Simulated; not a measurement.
# Electronic density of states of amorphous C:H with 35 at. % H

Amorphous C:H with 35 at. % H. The cell has 108 atoms. It was melted and quenched with a machine-learned potential, then relaxed with the functional used here. A PBE calculation by the program (a plane-wave cutoff of 420 eV and the Γ point alone). The curves show what each element contributes.

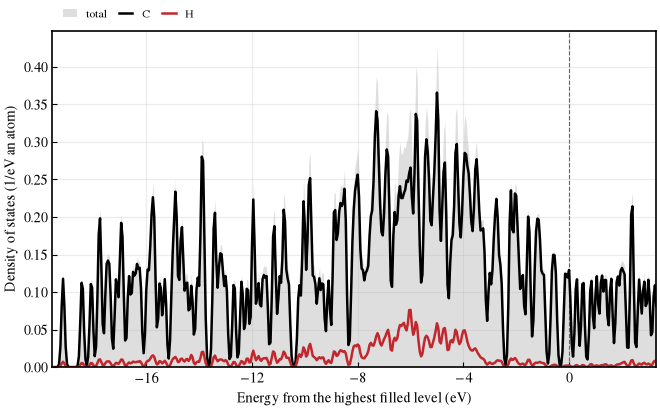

Filled and empty levels are 0.3 eV apart. Only the Γ point was run; other k-points may narrow this a little. The uppermost 1.5 eV of filled states are almost all C p. In the first eV above the gap, C p has the largest share (about 90 %). The coloured curves come from projections on atomic orbitals, which miss part of the empty states. PBE as a rule gives too small a gap. This cell is one sample of the disorder; single levels at the edges of the gap, and with them its width, differ from sample to sample.

Cost of the run (SCF and DOS, PBE+D3(BJ), H19C35, 108 atoms, k-mesh 1×1×1, cutoff 420 eV): 12 s of wall time on 4 threads of Arm Neoverse V2, shared host.
